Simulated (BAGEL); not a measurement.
# Li2H2 ((LiH)2 ring): FCI/STO-3G (density fitting with qzvpp-jkfit)

Aim: the vertical ionisation energy of Li2H2 ((LiH)2 ring) at FCI/STO-3G (density fitting with qzvpp-jkfit), from 2 runs. 

The calculation is run with BAGEL 1.2.2.

### 1 The structure to begin with

Li2H2: 4 atoms, total charge 0, spin state singlet. Geometry: a GFN2-xTB relaxation, a rough one for these elements and not checked as a minimum.

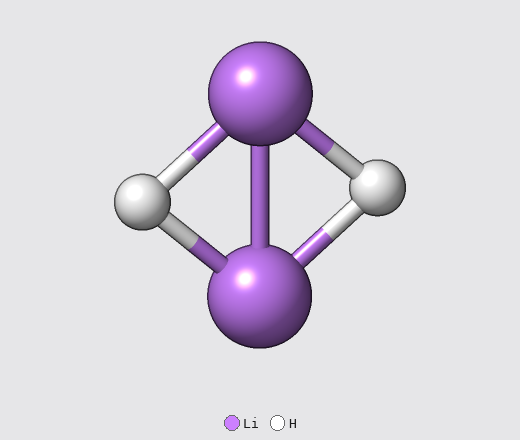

The structure, seen from a chosen angle (lithium purple, hydrogen white).

### 2 The energy at FCI/STO-3G (density fitting with qzvpp-jkfit)

File input.json:

```json
{ "bagel": [

{
  "title": "molecule",
  "basis": "sto-3g",
  "df_basis": "qzvpp-jkfit",
  "angstrom": true,
  "geometry": [
    { "atom": "Li", "xyz": [       0.748450,       0.467780,      -0.657020 ] },
    { "atom": "H", "xyz": [      -0.711410,       1.057560,      -0.059410 ] },
    { "atom": "Li", "xyz": [      -0.748660,      -0.467860,       0.656490 ] },
    { "atom": "H", "xyz": [       0.711620,      -1.057470,       0.059940 ] }
  ]
},

{ "title": "hf" },

{ "title": "fci", "nstate": 1 }

]}
```

Command:

```
BAGEL_NUM_THREADS=1 BAGEL input.json > input.out
```

What it wrote:

```text
* using 1 threads per process

  ===============================================================
  ===============================================================

  *** Geometry ***

  { "atom" : "Li", "xyz" : [      1.414366,      0.883976,     -1.241588 ] },
  { "atom" : "H", "xyz" : [     -1.344370,      1.998499,     -0.112269 ] },
  { "atom" : "Li", "xyz" : [     -1.414762,     -0.884127,      1.240586 ] },
  { "atom" : "H", "xyz" : [      1.344767,     -1.998329,      0.113270 ] },

  Number of auxiliary basis functions:      138

  Since a DF basis is specified, we compute 2- and 3-index integrals:
    o Being stored without compression. Storage requirement is 0.000 GB

  Number of basis functions:       12
  Number of electrons      :        8

    * METHOD: MOLECULE                             0.01

  *** RHF ***

  === Nuclear Repulsion ===
     6.1407031289

      * DIIS with orbital gradients will be used.

  === RHF iteration (sto-3g) ===
      0        -15.78282520          0.01448279           0.00
      1        -15.79573954          0.00418078           0.00
      2        -15.79681510          0.00088050           0.00
      3        -15.79686010          0.00004998           0.00
      4        -15.79686025          0.00000138           0.00
      5        -15.79686025          0.00000013           0.00
      6        -15.79686025          0.00000001           0.00
      7        -15.79686025          0.00000001           0.00
    * SCF iteration converged.

    * Permanent dipole moment:
           (    0.000281,     0.000160,     0.001090) a.u.

    * METHOD: HF                                   0.02

  ---------------------------
        FCI calculation
  ---------------------------

  Performs exactly the same way as Knowles & Handy 1984 CPL

  o alpha-beta strings
      length:           990
  o size of the space
      determinant space:  245025
      spin-adapted space: 70785

  o single displacement lists (alpha)
      length:         17820
  o single displacement lists (beta)
      length:         17820
 Constructing space of all determinants that can formed by removing 1 electron from 4 alpha and 4 beta electrons.

 Space is made up of 4 determinants.
  o forming links

     guess   0:   closed 1111........         open ............

  === FCI iteration ===

      0  0       -15.79686025     4.33e-04      0.21
      1  0       -15.83416409     1.01e-04      0.21
      2  0       -15.83568547     2.53e-05      0.20
      3  0       -15.83579442     7.87e-06      0.20
      4  0       -15.83580802     2.97e-06      0.21
      5  0       -15.83580931     7.31e-07      0.21
      6  0       -15.83580939     2.05e-07      0.22
      7  0       -15.83580940     5.32e-08      0.22
      8  0       -15.83580940     1.89e-08      0.21
      9  0       -15.83580940     6.49e-09      0.21
     10  0       -15.83580940     2.09e-09      0.22
     11  0       -15.83580940     6.31e-10      0.22
     12  0       -15.83580940     2.09e-10      0.21
     13  0 *     -15.83580940     6.66e-11      0.20

     * ci vector, state   0, <S^2> = 0.0000
       2222........    -0.9818637979
       222........2     0.0596086447
       222......2..     0.0576190290
       22ba.....a.b    -0.0527821258
       22ab.....b.a    -0.0527821258
       22.2.......2     0.0523331189

    * METHOD: FCI                                  3.03

  ===============================================================
```

Run time: 3.3 s. Hardware: 1 thread of Arm Neoverse V2, shared host; peak memory 0.22 GiB.

### 3 The doublet cation at the same level

File calc.json:

```json
{ "bagel": [

{
  "title": "molecule",
  "basis": "sto-3g",
  "df_basis": "qzvpp-jkfit",
  "angstrom": true,
  "geometry": [
    { "atom": "Li", "xyz": [    0.748450,    0.467780,   -0.657020 ] },
    { "atom": "H", "xyz": [   -0.711410,    1.057560,   -0.059410 ] },
    { "atom": "Li", "xyz": [   -0.748660,   -0.467860,    0.656490 ] },
    { "atom": "H", "xyz": [    0.711620,   -1.057470,    0.059940 ] }
  ]
},
{
  "title": "hf",
  "charge": 2
},
{
  "title": "fci",
  "nstate": 1,
  "charge": 1,
  "nspin": 1
}

]}
```

Command:

```
BAGEL_NUM_THREADS=1 BAGEL calc.json > calc.out
```

What it wrote:

```text
* using 1 threads per process

  ===============================================================
  ===============================================================

  *** Geometry ***

  { "atom" : "Li", "xyz" : [      1.414366,      0.883976,     -1.241588 ] },
  { "atom" : "H", "xyz" : [     -1.344370,      1.998499,     -0.112269 ] },
  { "atom" : "Li", "xyz" : [     -1.414762,     -0.884127,      1.240586 ] },
  { "atom" : "H", "xyz" : [      1.344767,     -1.998329,      0.113270 ] },

  Number of auxiliary basis functions:      138

  Since a DF basis is specified, we compute 2- and 3-index integrals:
    o Being stored without compression. Storage requirement is 0.000 GB

  Number of basis functions:       12
  Number of electrons      :        8

    * METHOD: MOLECULE                             0.02

  *** RHF ***

  === Nuclear Repulsion ===
     6.1407031289

      * DIIS with orbital gradients will be used.

  === RHF iteration (sto-3g) ===
      0        -14.80817613          0.03307204           0.00
      1        -14.84568255          0.00907793           0.00
      2        -14.84892981          0.00049786           0.00
      3        -14.84894100          0.00003297           0.00
      4        -14.84894105          0.00000153           0.00
      5        -14.84894105          0.00000053           0.00
      6        -14.84894105          0.00000003           0.00
      7        -14.84894105          0.00000000           0.00
    * SCF iteration converged.

    * Permanent dipole moment:
           (    0.000058,     0.000318,     0.000304) a.u.

    * METHOD: HF                                   0.02

  ---------------------------
        FCI calculation
  ---------------------------

  Performs exactly the same way as Knowles & Handy 1984 CPL

  o alpha-beta strings
      length:           715
  o size of the space
      determinant space:  108900
      spin-adapted space: 56628

  o single displacement lists (alpha)
      length:         17820
  o single displacement lists (beta)
      length:          6600
 Constructing space of all determinants that can formed by removing 1 electron from 4 alpha and 3 beta electrons.

 Space is made up of 4 determinants.
  o forming links

     guess   0:   closed 111.........         open ...1........

  === FCI iteration ===

      0  0       -15.50427529     6.54e-04      0.08
      1  0       -15.55083918     1.66e-04      0.07
      2  0       -15.55283771     3.63e-05      0.07
      3  0       -15.55294918     9.36e-06      0.07
      4  0       -15.55295919     2.83e-06      0.07
      5  0       -15.55295990     8.66e-07      0.07
      6  0       -15.55295997     1.92e-07      0.07
      7  0       -15.55295998     2.74e-08      0.08
      8  0       -15.55295998     6.00e-09      0.07
      9  0       -15.55295998     1.81e-09      0.08
     10  0       -15.55295998     5.06e-10      0.08
     11  0       -15.55295998     4.50e-10      0.08
     12  0       -15.55295998     1.97e-10      0.07
     13  0 *     -15.55295998     3.70e-11      0.07

     * ci vector, state   0, <S^2> = 0.7500
       222a........    -0.9705464690
       22ab.....a..     0.1365041244
       22.2......a.     0.0915463309
       22aa.....b..     0.0905082818
       22aa..b.....    -0.0726199024
       22.a.....2..    -0.0654524238

    * METHOD: FCI                                  1.07

  ===============================================================
```

Run time: 1.2 s. Hardware: 1 thread of Arm Neoverse V2, shared host; peak memory 0.11 GiB.

### 4 Summary of results

Level: FCI/STO-3G (density fitting with qzvpp-jkfit).

| quantity | value |
| --- | --- |
| singlet Li2H2: total energy | -15.83581 Eh |
| doublet cation: total energy | -15.55296 Eh |
| vertical ionisation energy (to the doublet cation) | 7.697 eV |

In words: Removing an electron at fixed nuclei costs 7.70 eV (177 kcal/mol). In a minimal basis such a difference can be off by several eV, whatever the method.
